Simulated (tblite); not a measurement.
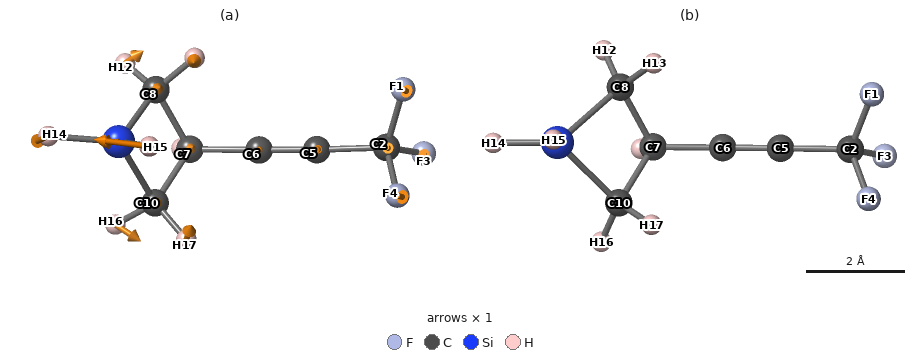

The structure of C₆H₇F₃Si before (left) and after (right) a relaxation, at one scale. The orange arrows give the displacements, at their true length.

The picture is a ball-and-stick view, seen at a tilt.

Computed with GFN2-xTB geometry optimisation, gas phase in tblite. 

Question: What changed between the two?

Answer: The largest move after the best rigid fit is that of an H atom, 1.16 Å. Largest moves by element: H 1.16 Å, Si 0.47 Å, F 0.44 Å, C 0.27 Å. Among the contacts that change: C–Si 1.824 → 1.915 Å, C–Si 1.858 → 1.915 Å, C–C 1.502 → 1.550 Å, C–F 1.393 → 1.346 Å. Among the angles between lasting bonds that change: Si–C–H 108.6° → 119.3°, C–Si–H 109.5° → 117.2°, F–C–F 113.8° → 106.4°. Among other motions, torsion angles change about C–C by about 30°, C–C by about 25°, C–Si by about 20°. Over 110 geometry steps the energy falls by 0.637 eV.

Timing: the GFN2-xTB geometry optimisation behind this (17 atoms in its input) needed 0.68 s of wall time on one thread of Intel Xeon 6975P-C, with a peak memory of 0.18 GiB. The host was shared, so the time is rough.
